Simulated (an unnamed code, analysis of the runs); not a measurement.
# Scatterers in a linear Te chain, part 5 of 6

Which defect blocks the current most, and in which spin?

unnamed code; DFT PBE, plane waves, PAW; relaxation of a chain's period (the session's first sound run).

So far, conductance of the junction (G₀): step 5 (transmission, 13 atoms, spin none, defect F placed at the side, bridge site) 2.1e-5; step 8 (transmission between the leads, 12 atoms, spin collinear, defect one Te …) 0.682. Also absolute moment (μB): step 7 (relaxation of the scattering region, 12 atoms, spin …) 3.65; step 8 3.77.

### Step 9. Conductance and thermopower from T(E), 12 atoms

This step: Landauer integrals over the computed T(E), interpolated linearly between its energies (analysis of the runs above).

This step gave:

```
conductance at 300 K, interpolated from T(E) : 0.6818 G₀
thermopower at 300 K                         : 8.688 μV/K
Lorenz number over L0                        : 1.009
spin polarisation of the transmission        : 4.436 %
```

T(E) held rigid; rough near sharp steps of T(E). The conductance at 300 K by shift of the leads' level:

```
shift of the leads' level (eV)  conductance at 300 K (G₀)
                         -1.50                       1.76
                         -1.25                       1.98
                         -1.00                       1.61
                         -0.75                       2.66
                         -0.50                       1.57
                         -0.25                      0.963
                          0.00                      0.682
                          0.25                      0.534
                          0.50                      0.349
                          0.75                      0.235
                          1.00                      0.163
                          1.25                      0.148
                          1.50                      0.132
```

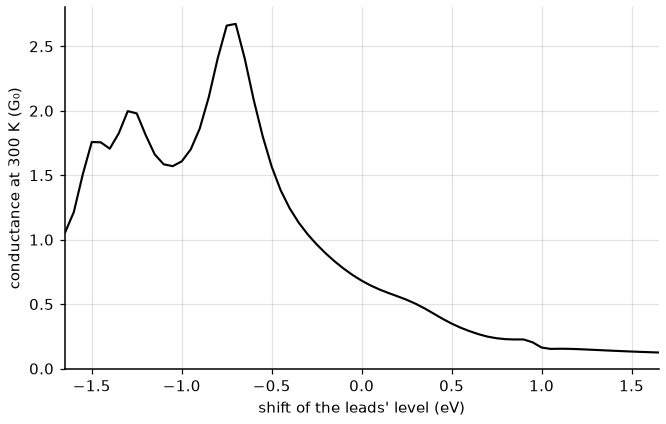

Conductance at 300 K, plotted against shift of the leads' level.

T(E) held rigid; rough near sharp steps of T(E). Thermopower at 300 K against shift of the leads' level:

```
shift of the leads' level (eV)  thermopower at 300 K (μV/K)
                         -1.50                        -10.4
                         -1.25                         7.56
                         -1.00                        -5.92
                         -0.75                        -7.77
                         -0.50                         19.6
                         -0.25                         11.2
                          0.00                         8.69
                          0.25                         7.89
                          0.50                         14.4
                          0.75                         6.05
                          1.00                         22.5
                          1.25                         3.11
                          1.50                         3.10
```

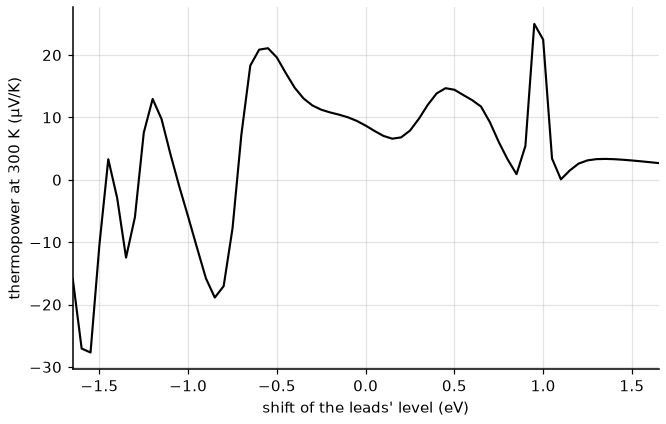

Thermopower at 300 K, plotted against shift of the leads' level.

The two levels move by half the bias each and T(E) is held rigid. Current from the zero-bias T(E) against bias:

```
bias (V)  current from the zero-bias T(E) (μA)
   0.000                                     0
   0.100                                  5.29
   0.200                                  10.6
   0.300                                  16.1
   0.400                                  21.6
   0.500                                  27.3
   0.600                                  33.2
   0.700                                  39.3
   0.800                                  45.6
   0.900                                  52.3
   1.000                                  59.4
   1.100                                  67.2
   1.200                                  75.9
   1.300                                  85.6
   1.400                                  96.5
   1.500                                   108
   1.600                                   119
   1.700                                   128
   1.800                                   137
   1.900                                   145
   2.000                                   152
```

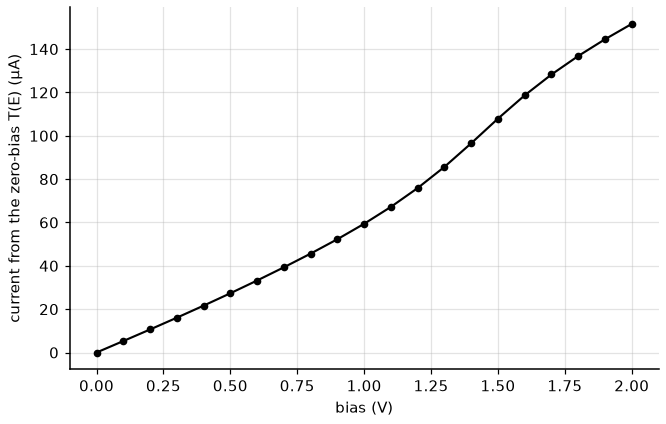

Current from the zero-bias T(E), plotted against bias.

The thermopower is 8.69 μV/K. The Lorenz ratio is 1.01, where the Wiedemann-Franz law gives 1. Moving the level by up to 0.1 eV either way gives 7.0 to 10 μV/K.

### Step 10. Relaxing the junction, 12 atoms, spin none, defect one Te replaced by Sr

This step: DFT PBE, plane waves, PAW; relaxation of a junction in a chain, ends held (unnamed code).

System of this step: linear Te chain, one Te replaced by Sr. The cell holds 12 atoms: 11 Te and 1 Sr. Its edges and angles: a = 7.500 Å, b = 7.500 Å, c = 34.056 Å, α = 90.0°, β = 90.0°, γ = 90.0°. Regions: held atoms, 7 atoms (7 Te); free atoms, 5 atoms (4 Te and 1 Sr). Vacuum lies along a and b. The structure's axis is c.

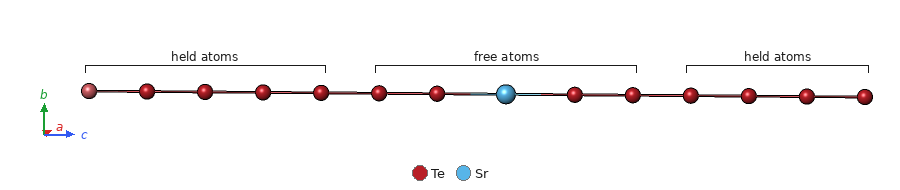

The cell of this step (tellurium red, strontium blue). Some periodic images of atoms are drawn too.

5 atoms at the defect are free to relax, while 7 stay where the perfect chain has them, so that the ends still repeat as a lead.

File input.yaml:

```yaml
crystal:
  lattice:
    - [7.5, 0.0, 0.0]
    - [0.0, 7.5, 0.0]
    - [0.0, 0.0, 34.0562853821]
  atoms:
    - { symbol: Te, position: [0.5, 0.5, 0.0] }
    - { symbol: Te, position: [0.5, 0.5, 0.080822784] }
    - { symbol: Te, position: [0.5, 0.5, 0.161645567] }
    - { symbol: Te, position: [0.5, 0.5, 0.242468351] }
    - { symbol: Te, position: [0.5, 0.5, 0.323291134] }
    - { symbol: Te, position: [0.5, 0.5, 0.404113918] }
    - { symbol: Sr, position: [0.5, 0.5, 0.5] }
    - { symbol: Te, position: [0.5, 0.5, 0.595886082] }
    - { symbol: Te, position: [0.5, 0.5, 0.676708866] }
    - { symbol: Te, position: [0.5, 0.5, 0.757531649] }
    - { symbol: Te, position: [0.5, 0.5, 0.838354433] }
    - { symbol: Te, position: [0.5, 0.5, 0.919177216] }
kpoints:
  mp_grid: { grid: [1, 1, 2] }
scf:
  occupations: { method: fermi_dirac, width: 0.05 }
hamiltonian:
  xc: pbe
relax:
  constraints: [{ sites: [0, 1, 2, 3, 9, 10, 11] }]
  f_tol: 0.03
  max_steps: 40
```

Launch:

```sh
dft run input.yaml --threads 4 --pin off --max-ram 8192MiB --backend cpu --events-out ev --progress --plain --runs-dir out
```

Numbers of over 12 decimals in the logs are rounded to 6 here.

Log:

```text
[...]
Crystal: 12 atoms, lattice volume = 1915.666 Å³
Basis set: ecut = 420 eV, 37473 PW (Γ), exchange–correlation on 108×108×480 points (8 copies of the dense FFT grid, shifted against one another)
Bands: 112, of which v1, the nominal top of the filled ones, is band 93 counted from 1 (92 counted from 0)
Symmetry: 16 space group operations
[...]
k-points: 2
[...]
SCF iter   1: F=—  HF=-80317.267821 eV  |F-HF|=—  |Δ(HF+E_count)|=         —  Δρ=3.49e-3  dr2=6.16e0  ethr=1.77e-3  ⟨swp⟩=12.5  Hψ=1106  notcnv=0
[...]
SCF iter  10: F=-80317.129284 eV  HF=-80317.129288 eV  |F-HF|=3.58e-6  |Δ(HF+E_count)|=   1.59e-6  Δρ=7.14e-6  dr2=4.51e-6  ethr=1.21e-8  ⟨swp⟩=4.5  Hψ=667  notcnv=0
SCF 1 converged in 10 iterations: F = -80317.129284 eV  dr2 = 4.51e-6
[...]
relax step   1: F+E_penalty+E_count = -80317.12928417 eV  Δ(F+E_penalty+E_count) = +0.000e0 eV  max|allowed force component| = 1.256e0 eV/Å  Δτ_max = 0.0000 Å  (10 SCF iters, dr2 threshold 2.25e-5 eV, accepted)
[...]
SCF iter   8: F=-80317.354128 eV  HF=-80317.354178 eV  |F-HF|=4.99e-5  |Δ(HF+E_count)|=   1.76e-5  Δρ=2.59e-5  dr2=5.74e-5  ethr=5.30e-8  ⟨swp⟩=3.5  Hψ=748  notcnv=0
SCF 2 converged in 8 iterations: F = -80317.354128 eV  dr2 = 5.74e-5
[...]
relax step   2: F+E_penalty+E_count = -80317.35412809 eV  Δ(F+E_penalty+E_count) = -2.248e-1 eV  max|allowed force component| = 1.309e-1 eV/Å  Δτ_max = 0.1844 Å  (8 SCF iters, dr2 threshold 9.86e-5 eV, accepted)
SCF iter   1: F=—  HF=-80317.359247 eV  |F-HF|=—  |Δ(HF+E_count)|=         —  Δρ=2.88e-4  dr2=3.43e-2  ethr=1.03e-4  ⟨swp⟩=4.0  Hψ=334  notcnv=0  defer=14
[...]
SCF iter   8: F=-80317.357213 eV  HF=-80317.357214 eV  |F-HF|=2.90e-7  |Δ(HF+E_count)|=   4.25e-8  Δρ=2.54e-6  dr2=3.79e-7  ethr=5.76e-10  ⟨swp⟩=4.0  Hψ=771  notcnv=0
SCF 3 converged in 8 iterations: F = -80317.357213 eV  dr2 = 3.79e-7
relax step   3: F+E_penalty+E_count = -80317.35721331 eV  Δ(F+E_penalty+E_count) = -3.085e-3 eV  max|allowed force component| = 2.067e-2 eV/Å  Δτ_max = 0.0139 Å  (8 SCF iters, dr2 threshold 1.07e-6 eV, accepted)
[...]
SCF iter   4: F=-80317.357214 eV  HF=-80317.357214 eV  |F-HF|=2.48e-8  |Δ(HF+E_count)|=   2.34e-9  Δρ=6.50e-7  dr2=2.68e-8  ethr=5.38e-11  ⟨swp⟩=4.0  Hψ=644  notcnv=0
SCF 4 converged in 4 iterations: F = -80317.357214 eV  dr2 = 2.68e-8
relax step   4: F+E_penalty+E_count = -80317.35721359 eV  Δ(F+E_penalty+E_count) = -2.774e-7 eV  max|allowed force component| = 2.066e-2 eV/Å  Δτ_max = 0.0000 Å  (4 SCF iters, accepted)
SCF converged after 4 iterations
Free energy (F): -80317.357214 eV
[...]
Internal energy: -80317.202228 eV  (E = F + TS)
E sigma→0 (E₀):  -80317.279721 eV
Entropy (-TS):   -0.154985 eV (-12.915 meV/atom)
Fermi energy:    -2.059934 eV
[...]
--- Forces (eV/Å), atoms counted from 1 ---
  atom   1  Te    -0.00000000     0.00000000     0.00000000
  atom   2  Te     0.00000000     0.00000000    -0.04434543
  atom   3  Te    -0.00000000    -0.00000000     0.24366084
  atom   4  Te     0.00000000     0.00000000     0.37667815
  atom   5  Te     0.00000000     0.00000000    -0.02065802
  atom   6  Te     0.00000000     0.00000000     0.00039193
  atom   7  Sr     0.00000000     0.00000000     0.00000000
  atom   8  Te    -0.00000000     0.00000000    -0.00039193
  atom   9  Te     0.00000000     0.00000000     0.02065802
  atom  10  Te     0.00000000     0.00000000    -0.37667815
  atom  11  Te    -0.00000000     0.00000000    -0.24366084
  atom  12  Te     0.00000000     0.00000000     0.04434543
  max |Σ_I F_I| component: 6.94e-17 eV/Å
--- Relaxed structure (4 steps of the walk, 4 accepted, 0 SCFs on fresh bases) ---
  F+E_penalty+E_count = -80317.35721359 eV   max|allowed force component| = 2.066e-2 eV/Å
  atoms:
    - { symbol: Te, position: [0.5, 0.5, 0.0] }
    - { symbol: Te, position: [0.5, 0.5, 0.080823] }
    - { symbol: Te, position: [0.5, 0.5, 0.161645567] }
    - { symbol: Te, position: [0.5, 0.5, 0.242468] }
    - { symbol: Te, position: [0.5, 0.5, 0.325168] }
    - { symbol: Te, position: [0.5, 0.5, 0.409782] }
    - { symbol: Sr, position: [0.5, 0.5, 0.5] }
    - { symbol: Te, position: [0.5, 0.5, 0.590218] }
    - { symbol: Te, position: [0.5, 0.5, 0.674832] }
    - { symbol: Te, position: [0.5, 0.5, 0.757531649] }
    - { symbol: Te, position: [0.5, 0.5, 0.838354433] }
    - { symbol: Te, position: [0.5, 0.5, 0.919177] }
```

Wall time 20 s (4 threads of Arm Neoverse V2, shared host); peak memory 2.4 GiB.

Relaxation path:

```
step  energy less that of the first step (eV)  largest force component (eV/Å)
   1                                   0.0000                          1.2559
   2                                  -0.2248                          0.1309
   3                                  -0.2279                          0.0207
   4                                  -0.2279                          0.0207
```

Forces are held to the 16 operations that the run works with; a distortion that breaks them can't arise in this run.

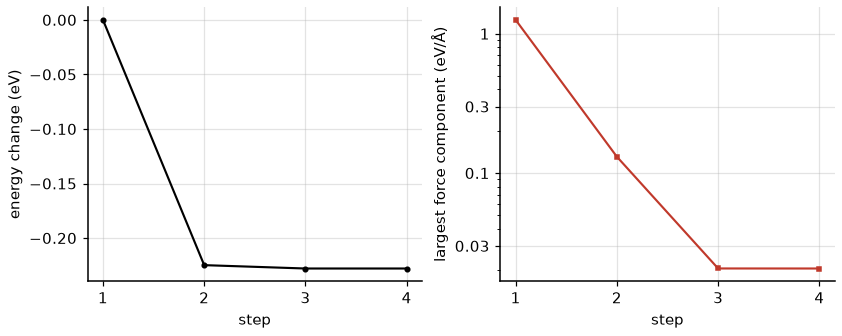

Energy and largest force along the relaxation.

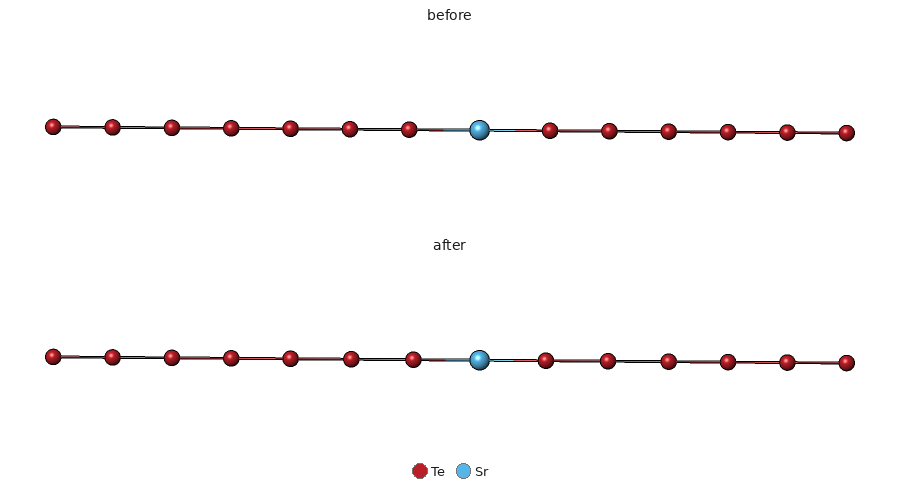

The structure before and after the relaxation, drawn at the same scale.

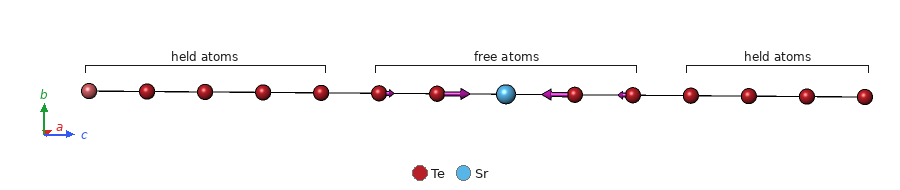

Displacements in the relaxation, exaggerated; the longest in the cell stands for 0.19 Å. Some periodic images of atoms are drawn too.

The atoms that moved most (Å):

```
atom     dx     dy      dz  length
 Te6  0.000  0.000   0.193   0.193
 Te8  0.000  0.000  -0.193   0.193
 Te5  0.000  0.000   0.064   0.064
 Te9  0.000  0.000  -0.064   0.064
```

This step gave:

```
energy at zero smearing : -80317.2797 eV
```

The largest force component on a free atom ends at 0.021 eV/Å, under the limit of 0.03. Sr ends nearest to Te at 3.07 Å and Te at 3.07 Å.

### Step 11. The open system, 12 atoms, spin none, defect one Te replaced by Sr

This step: DFT PBE, plane waves, PAW; transmission of a junction in a chain (unnamed code).

The transmission is computed for this geometry, without spin, unlike the transmission run before.

File input.yaml:

```yaml
crystal:
  lattice:
    - [7.5, 0.0, 0.0]
    - [0.0, 7.5, 0.0]
    - [0.0, 0.0, 34.0562853821]
  atoms:
    - { symbol: Te, position: [0.5, 0.5, 0.0] }
    - { symbol: Te, position: [0.5, 0.5, 0.080822784] }
    - { symbol: Te, position: [0.5, 0.5, 0.161645567] }
    - { symbol: Te, position: [0.5, 0.5, 0.242468351] }
    - { symbol: Te, position: [0.5, 0.5, 0.3251682435] }
    - { symbol: Te, position: [0.5, 0.5, 0.4097819297] }
    - { symbol: Sr, position: [0.5, 0.5, 0.5] }
    - { symbol: Te, position: [0.5, 0.5, 0.5902180703] }
    - { symbol: Te, position: [0.5, 0.5, 0.6748317565] }
    - { symbol: Te, position: [0.5, 0.5, 0.757531649] }
    - { symbol: Te, position: [0.5, 0.5, 0.838354433] }
    - { symbol: Te, position: [0.5, 0.5, 0.919177216] }
kpoints:
  mp_grid: { grid: [1, 1, 4] }
scf:
  occupations: { method: fermi_dirac, width: 0.05 }
hamiltonian:
  xc: pbe
output:
  transmission:
    e_range: [-2, 2]
    de: 0.035
    kmesh: [1, 1]
    reduced_basis: true
    leads: [[11, 0]]
  dos: { projected: true, e_range: [-4, 3] }
  write_potential: true
  write_density: true
  volumetric_format: npy
```

Log:

```text
[...]
Crystal: 12 atoms, lattice volume = 1915.666 Å³
Basis set: ecut = 420 eV, 37473 PW (Γ)
Bands: 112, of which v1, the nominal top of the filled ones, is band 93 counted from 1 (92 counted from 0)
Symmetry: 16 space group operations
[...]
k-points: 3 of 4
[...]
SCF iter   1: F=—  HF=-80317.544319 eV  |F-HF|=—  |Δ(HF+E_count)|=         —  Δρ=3.82e-3  dr2=8.16e0  ethr=1.77e-3  ⟨swp⟩=13.7  Hψ=1706  notcnv=0
[...]
SCF iter  13: F=-80317.373155 eV  HF=-80317.373155 eV  |F-HF|=7.30e-8  |Δ(HF+E_count)|=   6.33e-9  Δρ=1.04e-6  dr2=8.45e-8  ethr=5.38e-11  ⟨swp⟩=13.7  Hψ=1022  notcnv=0
SCF 1 converged in 13 iterations: F = -80317.373155 eV  dr2 = 8.45e-8
[...]
transmission: 43 of 258 steps passed
transmission: 86 of 258 steps passed
[...]
transmission: 258 of 258 steps passed
[...]
SCF converged after 13 iterations
Free energy (F): -80317.373155 eV
[...]
Internal energy: -80317.222611 eV  (E = F + TS)
E sigma→0 (E₀):  -80317.297883 eV
Entropy (-TS):   -0.150543 eV (-12.545 meV/atom)
Fermi energy:    -2.064764 eV
[...]
--- Band table (eV) ---
  k-point 0: bands = [... 89 lower, -2.5480, -2.4617, -2.4617, -2.0393, -2.0393, -1.7469, -1.7469, -1.4206, ... 15 higher]
  k-point 1: bands = [... 89 lower, -2.4251, -2.4251, -2.3494, -2.0696, -2.0696, -1.7287, -1.7287, -1.4252, ... 15 higher]
  k-point 2: bands = [... 89 lower, -2.3885, -2.3885, -2.1354, -2.1016, -2.1016, -1.7119, -1.7119, -1.4910, ... 15 higher]
--- Transmission ---
  basis      : 497 plane waves across, 43 finite elements along
  points     : 1, standing for a mesh of 1 x 1
[...]
filled         : 34.9 meV under the level at which it is neutral
    channels       : 3.000000e0 a spin
[...]
junction   : crystal 0 to crystal 0, 0.68 to 31.98 Å
    transmission   : 4.789765e-1 a spin
[...]
conductance    : 6.5698e13 S/m² at 300 K (6.5674e13 on every other energy)
[...]
resistance     : 1.2801e-2 Ω µm² beyond half of each lead's own
```

The job ended after 48 s (4 threads; peak memory 3.2 GiB).

This step gave:

| Property | Result |
| --- | --- |
| energy at zero smearing | -80317.2979 eV |
| transmission at the energy nearest the Fermi level, one spin | 0.4790 |
| step of the lead's Hamiltonian | 61.1 meV |
| conductance of the junction | 0.4770 G₀ |

The transmission, one spin by energy, zero at the Fermi level:

```
energy (eV)  transmission, one spin
    -2.0000                   0.221
    -1.7550                   0.228
    -1.5100                   0.256
    -1.2650                   0.293
    -0.9850                   0.366
    -0.7400                   0.430
    -0.4950                   0.449
    -0.2500                   0.476
    -0.0050                   0.479
     0.2400                   0.430
     0.4850                   0.431
     0.7650                   0.548
     1.0100                   0.955
     1.0450                   1.000
     1.2550                  0.0293
     1.5000                  0.0429
     1.7450                  0.0915
```

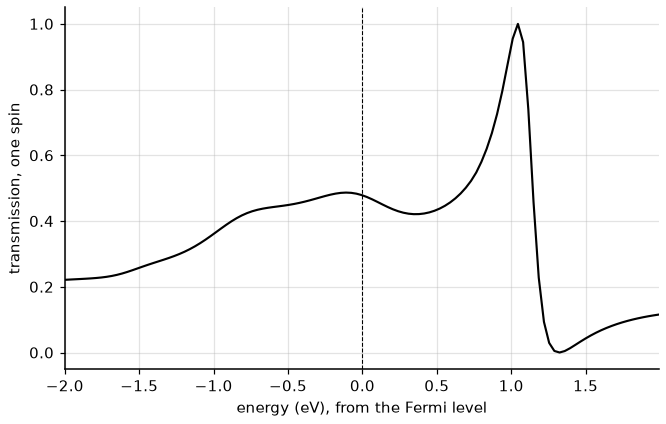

Transmission, one spin, plotted against energy.

Table of open channels of the lead, one spin by energy, zero at the Fermi level:

```
energy (eV)  open channels of the lead, one spin
    -2.0000                                    3
    -1.7550                                    3
    -1.5100                                    3
    -1.2650                                    3
    -0.9850                                    3
    -0.7400                                    3
    -0.4950                                    3
    -0.2500                                    3
    -0.0050                                    3
     0.2400                                    3
     0.4850                                    3
     0.7650                                    1
     1.0100                                    1
     1.2550                                    1
     1.5000                                    1
     1.7450                                    1
```

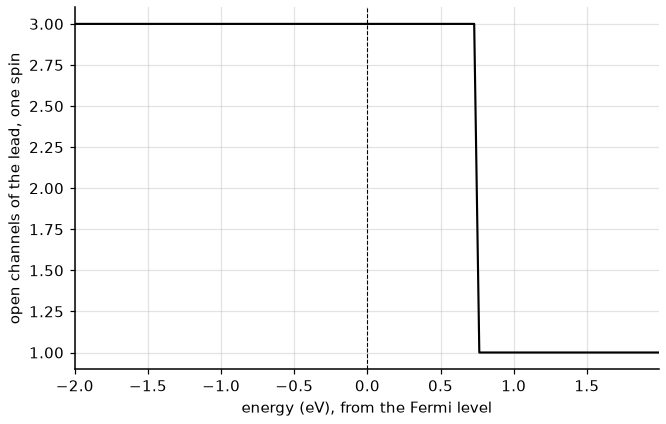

Open channels of the lead, one spin against energy.

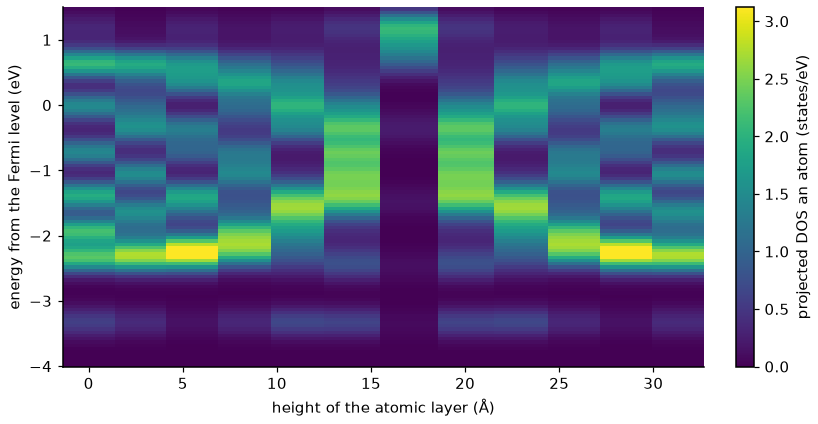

Projected DOS an atom over height of the atomic layer and energy from the Fermi level. Layers: Te Te Te Te Te Te Sr Te Te Te Te Te (hydrogen named only where alone); broadened by a Gaussian of 0.15 eV, since few k-points sample the long cell.

The conductance is 0.477 G₀, with 3 channels a spin open in the lead. The lead's Hamiltonian steps by 61.1 meV, which the program calls too much for a lead.

[end of part 5 of 6]

[Logs are printed without paths, hosts, clocks, repeated set-up lines and the standing remarks that a program may print on its own settings, such as how far it seeks lower states.]

[Hosts, paths, dates, database ids (printed as entryN), source tags and the programs' standing remarks are cut or masked in the printed files.]
